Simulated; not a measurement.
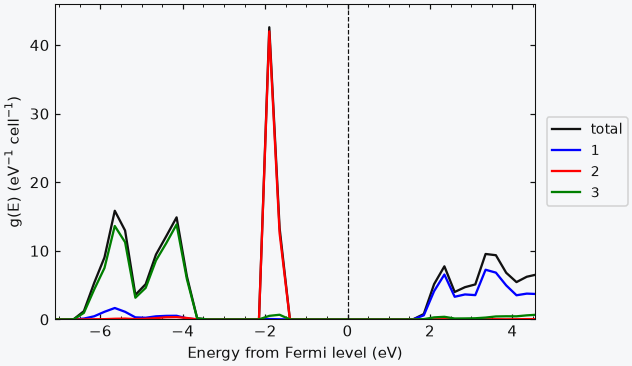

Density of states. Energies are counted from the Fermi level. The partial curves are projected on Löwdin-orthogonalised atomic shells.

Calculation on EuCl$_{2}$, space group Fm-3m, 6 atoms in the cell, a structure borrowed from another compound; a = 4.86 Å, b = 4.86 Å, c = 6.87 Å, α = 90.00°, β = 90.00°, γ = 90.00°.

DFT with PBE, PAW plane waves, Ueff = 4.39 eV on Eu f, spin-polarised, 4×4×3 k mesh, 420 eV cutoff, Gaussian smearing of 0.015 eV.

Q: Assign each number in the legend. The candidates: Cl 3p, Eu 4f, Eu 5d.

A: 1 is Eu 5d; 2 is Eu 4f; 3 is Cl 3p.

Q: Is there a gap at the Fermi level, and how wide?

A: There is a gap; over the k points computed it is 3.10 eV.

The structure was built from a prototype or by substitution, so it need not be a known phase. Spin-orbit coupling is left out, which matters for Eu.

Cost: the run behind this (6 atoms in its input) took 27 s (wall time) on one thread (processor not recorded). The program was a development build.
